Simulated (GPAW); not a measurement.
**1 ML Cr on Nb(001), 2 substrate layers: one coupling from two orders, and a test**

Can a spin model with one coupling foretell the energy of a further order of 1 ML Cr on Nb(001), 2 substrate layers?

Method: LDA; plane waves with GPAW's PAW setups, scalar-relativistic, in GPAW 26.7.0.

### 1. The starting structure

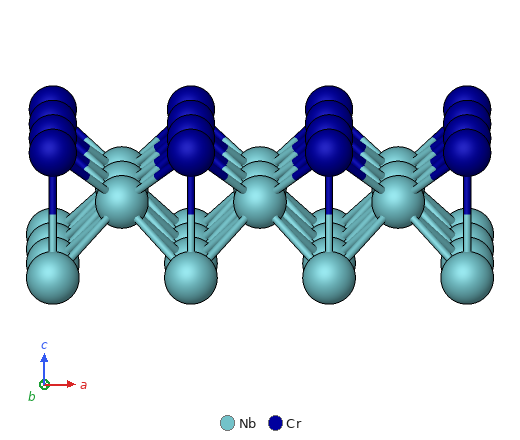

The cell as given, nearly edge on (niobium teal, chromium blue). 3×3×1 cells are drawn. Some periodic images of atoms are drawn too.

The cell holds 3 atoms: 2 Nb and 1 Cr. Its edges and angles: a = 3.328 Å, b = 3.328 Å, c = 17.030 Å, α = 90.0°, β = 90.0°, γ = 90.0°. pseudomorphic film on the substrate's lattice, hard-sphere layer spacings, unrelaxed, 14 A of vacuum. Vacuum lies along c.

### 2. The parallel order

All energies count from this run.

Input file order1.py:

```python
import json
import numpy as np
from ase import Atoms
from ase.parallel import paropen, parprint
from gpaw import GPAW

atoms = Atoms(['Nb', 'Nb', 'Cr'],
    cell=[[3.3279, 0.0, 0.0],
         [0.0, 3.3279, 0.0],
         [0.0, 0.0, 17.030152]],
    scaled_positions=[[0.0, 0.0, 0.411036],
         [0.5, 0.5, 0.508742],
         [0.0, 0.0, 0.588964]],
    pbc=True,
    magmoms=[0.0, 0.0, 2.5])
atoms.calc = GPAW(mode={'name': 'pw', 'ecut': 440.0},
    xc='LDA',
    kpts={'size': (8, 8, 1), 'gamma': True},
    occupations={'name': 'fermi-dirac', 'width': 0.05},
    convergence={'density': 1e-05, 'energy': 1e-05},
    maxiter=200,
    symmetry={'tolerance': 1e-4},
    txt='order1.txt')
e = atoms.get_potential_energy(force_consistent=True)
res = {'free_energy': e, 'energy_sigma0': atoms.get_potential_energy(), 'fermi_energy': atoms.calc.get_fermi_level()}
res['moments'] = atoms.get_magnetic_moments().tolist()
res['total'] = atoms.get_magnetic_moment()
parprint('site moments (muB):', np.round(res['moments'], 3))
parprint(f"total moment: {res['total']:.3f} muB")
parprint(f'free energy: {e:.6f} eV')
atoms.calc.write('order1.gpw')
with paropen('results.json', 'w') as f:
    json.dump(res, f)
```

Run with:

```
> OMP_NUM_THREADS=1 mpirun -n 2 gpaw python order1.py > order1.log
```

Numbers of over 12 decimals in the logs are rounded to 6 here.

The log of the run:

```text
site moments (muB): [-0.184 -0.363  2.434]
total moment: 2.092 muB
free energy: -28.428361 eV

--- order1.txt ---
Input parameters:
  mode=PW(ecut=440.0),
  convergence={'density': 1e-05, 'energy': 1e-05},
  kpts=MonkhorstPack(size=(8, 8, 1), gamma=True),
  maxiter=200,
  occupations=Occupations(name='fermi-dirac', width=0.05),
  symmetry=Symmetry(tolerance=0.0001),
  xc=XC(name='LDA')

Diagonalizing LCAO Hamiltonian
[...]
|         10 |        -3.136 |     1.000 |        -3.075 |     1.000 |
[...]
|         20 |         1.357 |     0.000 |         1.895 |     0.000 |
|         21 |         1.433 |     0.000 |         1.986 |     0.000 |
|         22 |         2.611 |     0.000 |         2.802 |     0.000 |
|        ... |               |           |               |           |
|         24 |         3.045 |     0.000 |         3.161 |     0.000 |

No gap
No difference between direct/indirect transitions

[key lines of the parts left out:]
Free energy:     -28.428361
Converged in 28 steps
dipole moment: (-20.280219, -20.280219, -0.016382)  # |e|*Ang
Fermi level: 0.027
```

Wall time 2.2 min (2 MPI ranks of Arm Neoverse N1, shared host); peak memory 0.5 GiB; 4.3 min of CPU time.

Spin moment in the augmentation sphere by atom:

```tsv
atom	spin moment in the augmentation sphere (μB)
Nb1	-0.18
Nb2	-0.36
Cr3	2.43
```

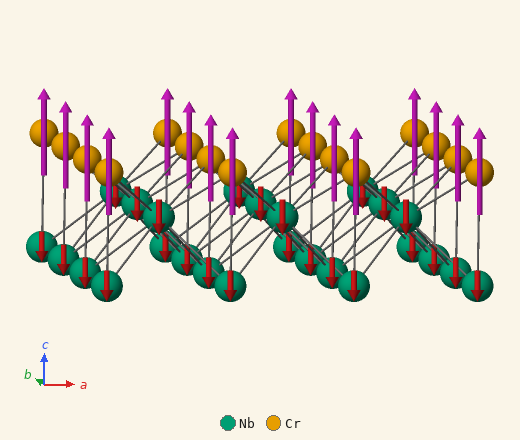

Spin moment in the augmentation sphere as arrows, the longest 2.43 μB. Up and down stand for the sign. Arrows give size and sign along the axis of quantisation, drawn up and down the page. Each arrow also spans its atom, so small moments look longer than they are. The two directions have two colours. 3×3×1 cells are drawn. Some periodic images of atoms are drawn too.

Read from the output:

| Property | Result |
| --- | --- |
| magnetization | 2.092 μB |
| final state | ferromagnetic |

After 28 cycles the largest moment stands at 2.43 μB.

### 3. The orders used for the fit

The other orders were run with the same settings, on meshes that hold the same points. Free energies (smearing 0.05 eV, its entropy term included) are divided by the number of Cr atoms; q is in fractions of the reciprocal vectors of the first run's cell.

```tsv
order	atoms	mesh	free energy (eV)	eV per Cr	largest moment (μB)
F +	3	8×8×1	-28.4284	-28.4284	2.43
AF q=(1/2,1/2,0) +-	6	4×8×1	-56.5872	-28.2936	2.41
```

### 4. Counting neighbours

With E = −Σ J e_i·e_j over ordered pairs of unit vectors, turning a neighbour from parallel to opposed costs 2J a Cr atom. So an order lies 2 Σ n J over the parallel one, n being the opposed neighbours in each shell.

```tsv
shell	distance (Å)	neighbours	opposed in AF q=(1/2,1/2,0) +-	opposed in AF q=(0,1/2,0) +-
J1	3.33	4	4	2
J2	4.71	4	0	4
```

Only J1 is kept.

### 5. Solving

```
2 × 4 × J1 = +134.78 meV    (AF q=(1/2,1/2,0) +-)
J1 = +16.85 meV
```

### 6. The test

The couplings now give the orders that were left out:

```
2 × 2 × (+16.85) = +67.40 meV    (AF q=(0,1/2,0) +-)
```

The runs themselves:

```tsv
order	atoms	mesh	free energy (eV)	eV per Cr	largest moment (μB)	over the parallel order (meV)	foretold (meV)
AF q=(0,1/2,0) +-	6	8×4×1	-56.8026	-28.4013	2.47	+27.06	+67.40
```

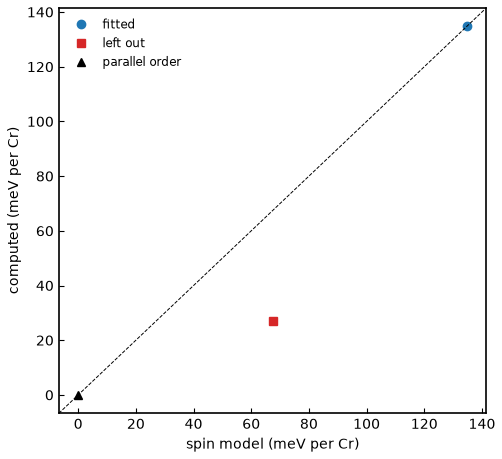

Computed energies of the orders against the model; the dashed line marks agreement.

### 7. One more shell

The miss asks for the next shell, which takes one more order into the fit and leaves none for a test.

```
2 × 4 × J1 = +134.78 meV    (AF q=(1/2,1/2,0) +-)
2 × 2 × J1 + 2 × 4 × J2 = +27.06 meV    (AF q=(0,1/2,0) +-)
J1 = +16.85 meV
J2 = -5.04 meV
```

### 8. What came out

| Property | Result |
| --- | --- |
| J1 (Cr–Cr at 3.33 Å) | 16.9 meV |
| largest miss on the orders left out | 40 meV |
| J1 with 2 shells | 16.9 meV |
| J2 with 2 shells | -5.04 meV |

In words: The model misses the order left out by 40 meV, 30 % of the span of the orders, so it fails: these couplings alone don't describe the crystal. With the next shell added the couplings are J1 = +16.85 and J2 = -5.04 meV, untested. The first dropped shell that the test feels is J2 at 4.71 Å. The site moments spread by 2.3 % over the orders. In a metal couplings reach far, and the mesh was not tested. The couplings are effective ones: further shells with opposed neighbours are folded into them or show in the miss. No mean-field temperature is given: it needs a model that holds, an unfrustrated order and couplings in all three dimensions.

[Logs and program files are shortened in this print: banners, set-up blocks, solver, clock and traceback lines can be left out without a mark of their own.]

[Logs are printed without paths, hosts, clocks, repeated set-up lines and the standing remarks that a program may print on its own settings, such as how far it seeks lower states.]

[Hosts, paths, dates, database ids (printed as entryN), source tags and the programs' standing remarks are cut or masked in the printed files.]

[Where a cell is said to come from a database of computed structures, the database is the Materials Project.]
